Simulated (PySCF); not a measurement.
## NMR shielding calculation, with input and output: C$_{3}$H$_{11}$AsSi

C$_{3}$H$_{11}$AsSi, SMILES CC[SiH2][AsH]C, computed with GIAO wB97X/pcSseg-1 NMR shielding, non-relativistic, gas phase (PySCF 2.14.0).

The geometry comes from this level: GFN2-xTB. Figures and captions count atoms from 1; the log counts them from 0 in places.

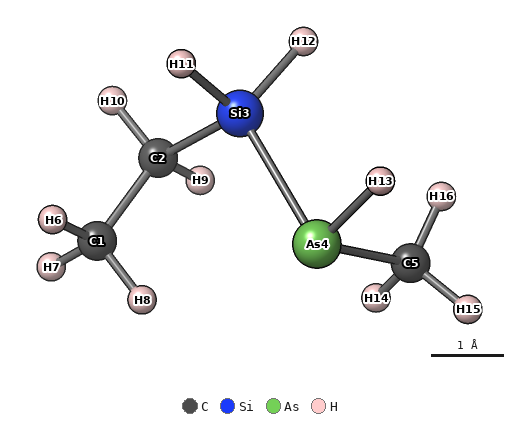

The input geometry (ball-and-stick view, seen at a tilt; atoms are numbered from 1 in the order of the input).

## Key numbers

```csv
quantity,value
outcome,converged
total energy,−2646.061735 hartree
HOMO,−9.18 eV
LUMO,2.24 eV
dipole moment,1.00 D
"isotropic shielding, C",177.0 to 191.1 ppm
"isotropic shielding, Si",389.8 ppm
"isotropic shielding, As",1838.6 ppm
"isotropic shielding, H",27.4 to 31.2 ppm
hardware,"1 CPU thread, shared host"
wall time,33 s
peak memory,0.94 GiB
```

Settings chosen away from the usual ones: wB97X/pcSseg-1. Spin–orbit coupling is left out, which matters for the heavy atoms.

## Input file
```
{"job": {"kind": "nmr", "xc": "wB97X", "basis": "pcSseg-1", "pop": false}, "charge": 0, "multiplicity": 1}
C     -1.914877    -1.001967    -0.461595
C     -1.424177     0.430858    -0.614930
Si    -0.309238     0.951574     0.846309
As     1.285988    -0.715523     1.187234
C      2.459420    -0.234838    -0.330907
H     -2.498356    -1.110125     0.451493
H     -2.539719    -1.301306    -1.302384
H     -1.067708    -1.691759    -0.406674
H     -0.874911     0.522683    -1.554258
H     -2.279653     1.101520    -0.691004
H     -1.163586     1.120800     2.033640
H      0.238708     2.284579     0.527866
H      2.026103     0.123439     2.193929
H      2.013061    -0.594947    -1.258470
H      3.431386    -0.716448    -0.221266
H      2.609960     0.840403    -0.410393
```

The first line tells a small driver script what to run in PySCF; the rest is the geometry in Å.

Command:
```bash
OMP_NUM_THREADS=1 python <driver script> task.json out
```

## The program's output
```
coarse grid: 56480 points
cycle   1  E = -2646.0276477045  dE = -6.157e-01  |g| = 7.010e-01  |ddm| = 3.434e+00
cycle   2  E = -2646.0477685066  dE = -2.012e-02  |g| = 4.399e-01  |ddm| = 4.585e-01
cycle   3  E = -2646.0608713462  dE = -1.310e-02  |g| = 7.316e-02  |ddm| = 2.660e-01
cycle   4  E = -2646.0614752062  dE = -6.039e-04  |g| = 1.121e-02  |ddm| = 6.660e-02
cycle   5  E = -2646.0615159700  dE = -4.076e-05  |g| = 4.070e-03  |ddm| = 2.368e-02
cycle   6  E = -2646.0615218432  dE = -5.873e-06  |g| = 9.015e-04  |ddm| = 8.277e-03
final grid: 117720 points
cycle   7  E = -2646.0617352225  dE = -1.561e-06  |g| = 5.126e-04  |ddm| = 3.715e-03
cycle   8  E = -2646.0617353371  dE = -1.146e-07  |g| = 2.822e-04  |ddm| = 1.174e-03
cycle   9  E = -2646.0617353623  dE = -2.520e-08  |g| = 9.614e-05  |ddm| = 3.919e-04
cycle  10  E = -2646.0617353683  dE = -5.932e-09  |g| = 2.060e-05  |ddm| = 3.187e-04
cycle  11  E = -2646.0617353685  dE = -2.906e-10  |g| = 5.211e-06  |ddm| = 8.151e-05
```

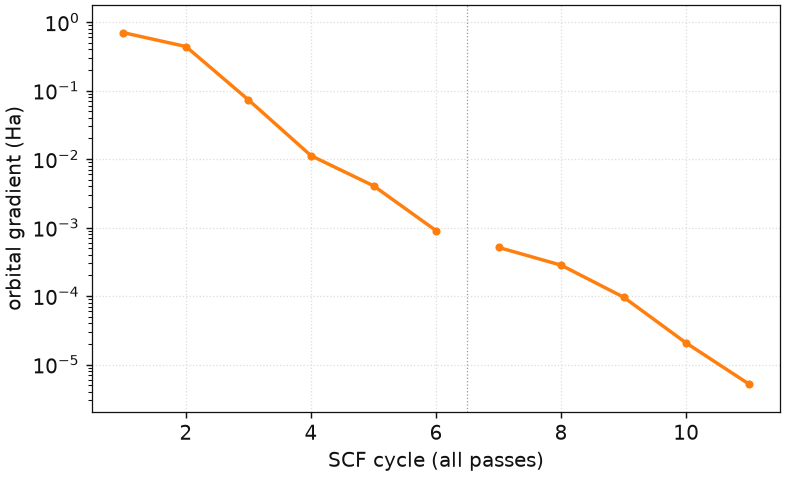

Convergence of the self-consistent field: orbital gradient against the SCF cycle. The dotted line marks the change from a coarse to the final integration grid. The first 6 cycles use a coarse grid, the final grid takes over at cycle 7, and the field converges after 11 cycles in all.

```
converged SCF energy = -2646.0617353685

GIAO shielding tensors (ppm)
atom      isotropic    diamagn.    paramagn.     s11        s22        s33       span
  0 C      177.046     247.296     -70.250    172.034    172.987    186.116     14.081
  1 C      186.345     252.596     -66.251    177.555    187.246    194.235     16.680
  2 Si     389.845     880.269    -490.424    342.413    387.042    440.081     97.668
  3 As    1838.638    2878.430   -1039.792   1665.934   1761.541   2088.438    422.505
  4 C      191.137     248.143     -57.006    184.599    190.769    198.043     13.445
  5 H       30.865      29.834       1.031     26.705     28.537     37.354     10.650
  6 H       30.370      28.750       1.620     25.125     27.458     38.528     13.402
  7 H       30.535      31.580      -1.046     24.191     32.163     35.250     11.059
  8 H       31.149      33.058      -1.909     27.162     29.038     37.246     10.085
  9 H       30.927      30.462       0.466     25.530     28.412     38.840     13.310
 10 H       27.514      29.665      -2.152     23.566     25.356     33.619     10.053
 11 H       27.381      29.941      -2.559     23.146     25.648     33.349     10.203
 12 H       29.510      30.462      -0.952     22.066     24.734     41.731     19.665
 13 H       31.178      31.318      -0.140     25.215     29.206     39.114     13.899
 14 H       30.805      28.357       2.447     24.434     27.413     40.567     16.133
 15 H       30.593      30.403       0.190     24.213     28.473     39.094     14.881
```

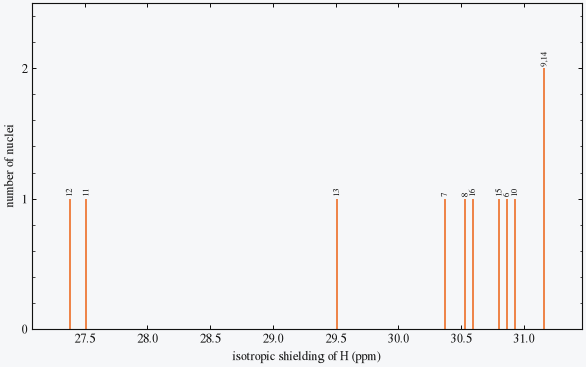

Isotropic shieldings of the hydrogen nuclei in this fixed geometry, labelled by atom number; shielding grows to the right, so chemical shift grows to the left. The least shielded is H12 (27.4 ppm), the most shielded H14 (31.2 ppm).

Hardware used: one thread of Arm Neoverse V1. The machine was shared with other jobs.
